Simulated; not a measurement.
CH$_{6}$BN: several calculations on one system

Part 1: Relaxation

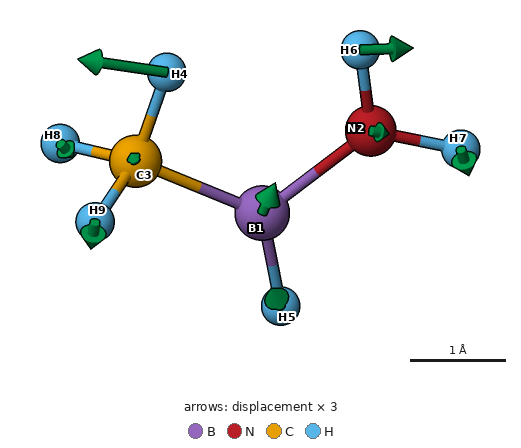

This is a relaxation of CH6BN. The starting structure is drawn; green arrows show the displacements, magnified 3 times. The two geometries are superimposed by the best rigid fit.

A ball-and-stick model, seen at a tilt.

The run was meant to prepare an end point of a later path (reaction) calculation, from a guessed geometry; whether the relaxed structure still is that end point isn't judged here.

The calculation used RKS B3LYP-D4/def2-SVPD. Set-up: no spin polarisation; force threshold 0.03 eV/Å; at most 50 steps.

Which element moves most?

Answer. Hydrogen: up to 0.35 Å, against 0.14 Å for boron.

What happened in the run?

Answer. H4 moves most after the best rigid fit: 0.35 Å. By element the largest moves are H 0.35 Å, B 0.14 Å, N 0.08 Å, C 0.04 Å. Among the contacts that change: B1–N2 1.469 → 1.398 Å, C3–H4 1.085 → 1.102 Å, B1–C3 1.559 → 1.575 Å, B1–H5 1.202 → 1.209 Å. Bond angles that change, for instance: B1–C3–H4 101.5° → 114.2°, N2–B1–C3 112.0° → 121.8°, C3–B1–H5 129.5° → 121.1°. Over 6 geometry steps the energy falls by 6.00 kcal/mol. The largest force component goes from 2.2 to 0.014 eV/Å.

Part 2: Relaxation

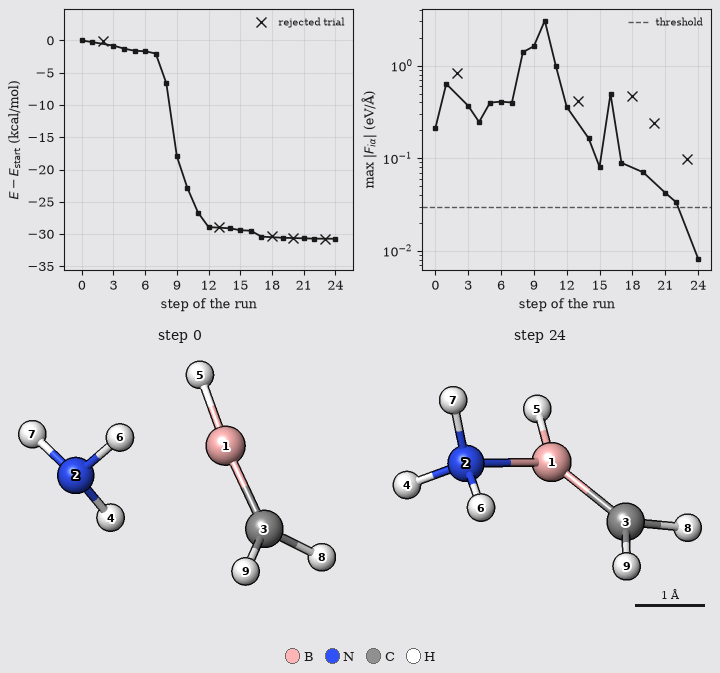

First and last geometry of a relaxation of CH6BN, with the history of the run. The picture is a ball-and-stick view, seen from a free direction.

The run was meant to prepare an end point of a later path (reaction) calculation, from a guessed geometry; whether the relaxed structure still is that end point isn't judged here.

All numbers below come from an electronic-structure code, RKS B3LYP-D4/def2-SVPD.

The input:
```yaml
crystal:
  periodic: [false, false, false]
  atoms:
    - { symbol: B, position_ang: [-0.981173, 0.211605, -0.677885] }
    - { symbol: "N", position_ang: [0.908336, 0.458321, 1.435677] }
    - { symbol: C, position_ang: [-0.254152, -0.832831, -1.233414] }
    - { symbol: H, position_ang: [0.49551, -0.347396, 0.969328] }
    - { symbol: H, position_ang: [-1.714167, 1.059194, -0.306267] }
    - { symbol: H, position_ang: [1.226084, 1.141243, 0.7561] }
    - { symbol: H, position_ang: [0.245155, 0.878675, 2.078023] }
    - { symbol: H, position_ang: [-0.691135, -1.441009, -2.036852] }
    - { symbol: H, position_ang: [0.765642, -1.127901, -0.984711] }
basis:
  gaussian: { orbitals: def2-SVPD }
hamiltonian:
  xc: b3lyp
  dispersion: d4
relax:
  f_tol: 0.03
  max_steps: 50
output:
  orbitals: {}
```

Launched with:
```bash
dft run input.yaml --threads 2 --pin off --max-ram 3072MiB --backend cpu --events-out ev --progress --plain --runs-dir out
```

**Did the run converge, and what did it change?**

It converged. Over 19 accepted moves (24 points after the start) the energy falls by 30.7 kcal/mol. The largest force component goes from 0.21 to 0.0082 eV/Å. The line search rejected the trial steps at points 2, 13, 18, 20, 23 of the run, counted from 0. H7 moves most after the best rigid fit: 1.10 Å. By element the largest moves are H 1.10 Å, N 0.69 Å, B 0.61 Å, C 0.24 Å. Some distances before and after: B1–N2 2.846 → 1.615 Å, B1–C3 1.389 → 1.427 Å, B1–H5 1.181 → 1.206 Å, C3–H9 1.090 → 1.099 Å. New bonds form, among them: B1–N2 (2.85 → 1.61 Å). Bond angles that change, for instance: C3–B1–H5 172.3° → 134.0°, H4–N2–H7 110.7° → 107.3°, B1–C3–H9 127.0° → 123.8°. Cost: 43 s on 2 threads of Intel(R) Xeon(R) Platinum 8488C (Sapphire Rapids), on a shared host, peak memory 0.2 GiB.

Part 3: Path

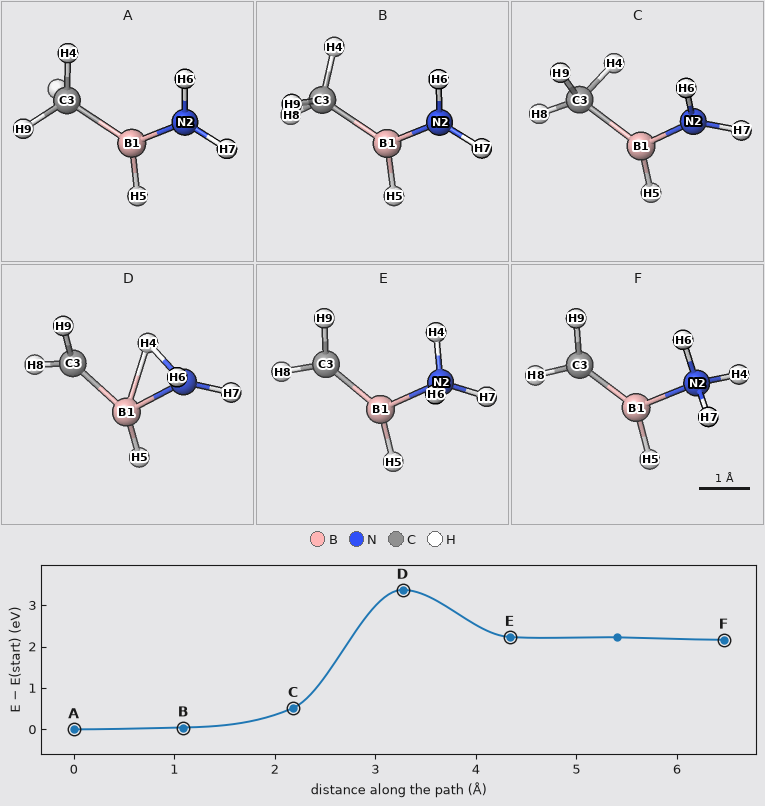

A nudged-elastic-band calculation for CH$_{6}$BN. Images are numbered from 0 (start) to 6 (end). Frames A to F are images 0, 1, 2, 3, 4, 6. A ball-and-stick model, seen at a tilt.

Computed with RKS B3LYP-D4/def2-SVPD. Settings: 5 movable images; climbing image; force threshold 0.05 eV/Å; iteration limit 60; starting path through a guess of the saddle point.

> What happens along the path, and what is the barrier?

The highest point, image 3, lies 3.37 eV above the start and 1.21 eV above the end; the end is at +2.16 eV relative to the start. A hydrogen atom shifts from one atom to another. Breaking: C3–H4 (1.10 → 1.58 at the top → 3.24 Å). Forming: N2–H4 (2.77 → 1.32 at the top → 1.02 Å). The band converged in 18 iterations, with a climbing image at the top.
